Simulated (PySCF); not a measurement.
# Atomic calculation, with input and output: Ra

- system: Ra, configuration 1s2 2s2 2p6 3s2 3p6 3d10 4s2 4p6 4d10 4f14 5s2 5p6 5d10 6s2 6p6 7s1 7p1, multiplicity 3.
- method: unrestricted PBE0, aug-cc-pVTZ-X2C, spin-free X2C-1e, Gaussian nucleus (PySCF)

### The input
```python
from pyscf import gto, scf, dft, mp, cc
import basis_set_exchange as bse
mol = gto.M(atom="Ra 0 0 0", charge=0, spin=2, symmetry="D2h",
            basis=gto.basis.parse(bse.get_basis("aug-cc-pVTZ-X2C", elements=["Ra"], fmt="nwchem")),
            nucmod="G")
mf = dft.UKS(mol, xc="PBE0").sfx2c1e()
mf.irrep_nelec = {'Ag': (13, 12), 'B1g': (3, 3), 'B2g': (3, 3), 'B3g': (3, 3), 'Au': (1, 1), 'B1u': (7, 7), 'B2u': (8, 7), 'B3u': (7, 7)}
mf.kernel()
```

The script is an equivalent of what the driver set up; the driver started from orbitals of its own, so the log can be shorter than this script's would be, and it computed the properties (radii, ⟨L²⟩, response) afterwards. It held the occupations shell by shell, which the script's counts by irreducible representation don't always enforce.

### Output (extracts)
```
damping factor = 0
level_shift factor = 0
DIIS = <class 'pyscf.scf.diis.CDIIS'>
diis_start_cycle = 1
diis_space = 10
diis_damp = 0
SCF conv_tol = 1e-09
SCF conv_tol_grad = None
number electrons alpha = 45  beta = 43
XC functionals = PBE0
    C. Adamo and V. Barone.,  J. Chem. Phys. 110, 6158 (1999)
    M. Ernzerhof and G. E. Scuseria.,  J. Chem. Phys. 110, 5029 (1999)
cycle= 1 E= -24978.3246059905  delta_E= -0.00396  |g|= 0.0142  |ddm|= 0.923
cycle= 2 E= -24978.324792856  delta_E= -0.000187  |g|= 0.00532  |ddm|= 0.138
cycle= 3 E= -24978.3248154502  delta_E= -2.26e-05  |g|= 0.000773  |ddm|= 0.0465
cycle= 4 E= -24978.3248197204  delta_E= -4.27e-06  |g|= 0.000229  |ddm|= 0.0135
cycle= 5 E= -24978.3248202775  delta_E= -5.57e-07  |g|= 6.58e-05  |ddm|= 0.00533
cycle= 6 E= -24978.3248203141  delta_E= -3.66e-08  |g|= 7.39e-06  |ddm|= 0.00157
cycle= 7 E= -24978.3248203145  delta_E= -3.78e-10  |g|= 1.72e-06  |ddm|= 0.000154
converged SCF energy = -24978.3248203145  <S^2> = 2.000207  2S+1 = 3.000138
```

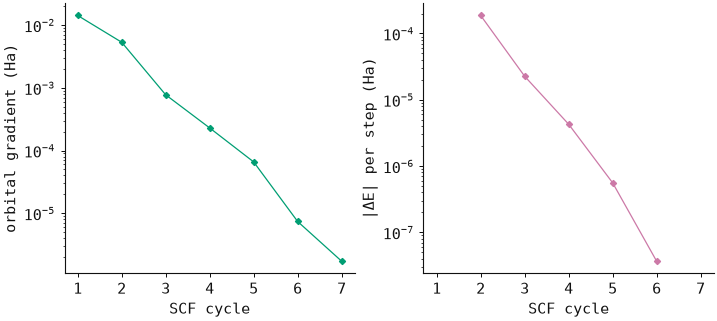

*Convergence: orbital gradient and change of the energy from step to step (the smallest changes aren't drawn) against the SCF cycle.*

The residual falls at every step. It goes from 0.014 to 1.7×10⁻⁶ in 7 steps.

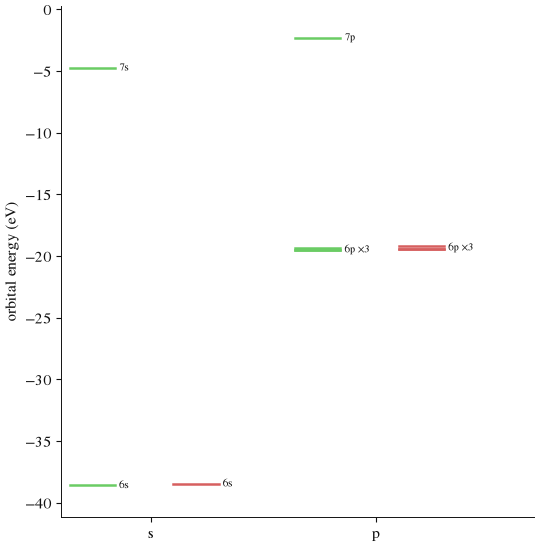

*Orbital energies of the mean field, from the top down to −38.6 eV, by angular momentum, α spin at the left of each column and β at the right; ×n counts the orbitals under one label. Empty levels that the record names by l alone aren't drawn.*

The highest filled orbital is 7p α at −2.30 eV, the lowest empty one s β at −2.64 eV.

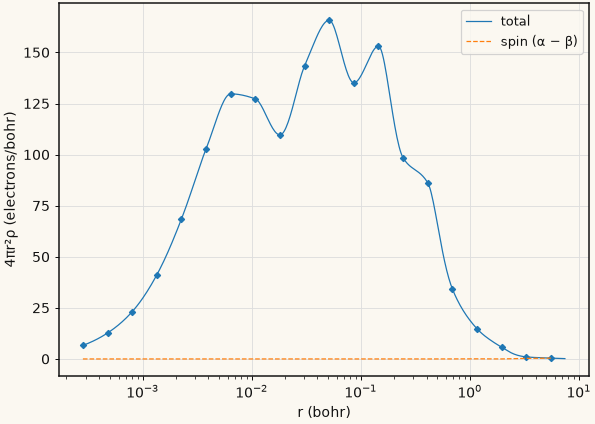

*Spherically averaged radial density 4πr²ρ of the mean field and its spin part; markers are the stored points, which are sparse, and the line is a monotone interpolation between them.*

The largest stored value is 166 electrons/bohr at r = 0.051 bohr. Root-mean-square radii of the shells: 5p 0.874, 5d 1.06, 6s 1.79, 6p 2.21, 7s 4.96, 7p 6.71 bohr.

### Key numbers

| quantity | value |
| --- | --- |
| outcome | converged |
| total energy | −24978.3248 hartree |
| ⟨S²⟩ | 2.000 |
| ⟨L²⟩ | 2.03 |
| SCF iterations | 7 |
| hardware | 1 CPU thread, shared host |
| CPU time | 86 s (integrals apart) |

### Notes

Radii and densities are those of the two-component orbitals, without the picture-change correction, so the innermost s shells come out slightly too small (about 1 % for 1s near Z = 40, more for heavier atoms). This is not the ground configuration of the species. Limits: unstable response matrix: no polarizability.
